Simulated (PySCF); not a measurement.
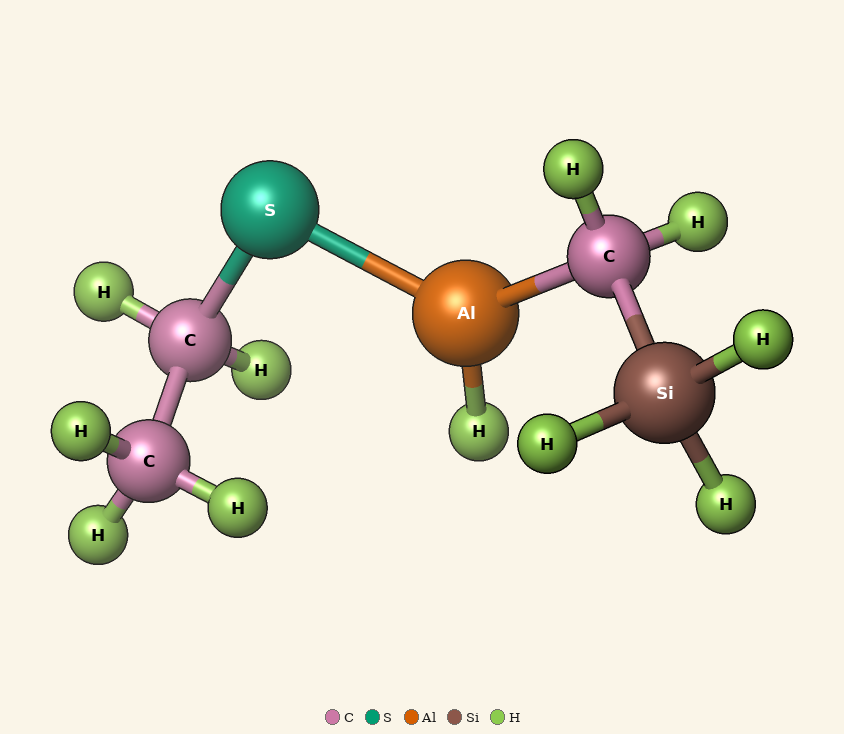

The computed structure is the end point of a GFN2-xTB optimisation. No frequency run is at hand to confirm it as a minimum. Properties computed with CAM-B3LYP/def2-SVPD, gas phase (PySCF 2.14.0). Excitations: vertical, linear response.

Predict the main results.

The species is C₃H₁₁AlSSi (`CC[S][AlH][CH2][SiH3]`).
- dipole moment: 1.00 D
- HOMO energy (Kohn–Sham orbital): −8.30 eV
- LUMO energy (Kohn–Sham orbital): −0.18 eV
- HOMO–LUMO gap: 8.12 eV
- mean static polarisability: 113.7 bohr³
- lowest vertical singlet excitation: 5.21 eV
- its oscillator strength: 0.065
- brightest of the 8 lowest singlets: 6.98 eV
- its oscillator strength: 0.18

The geometry is semi-empirical. Around Al, Si such bond lengths and angles can be off by a tenth of an ångström or more and by several degrees, and values that hang on the shape move with them.

Timing: the TDDFT CAM-B3LYP/def2-SVPD run behind this (17 atoms in its input) took 53 s of wall time on one thread of Intel Xeon Platinum 8488C, with a peak memory of 1.1 GiB. The host was shared with other jobs, which can slow a run.
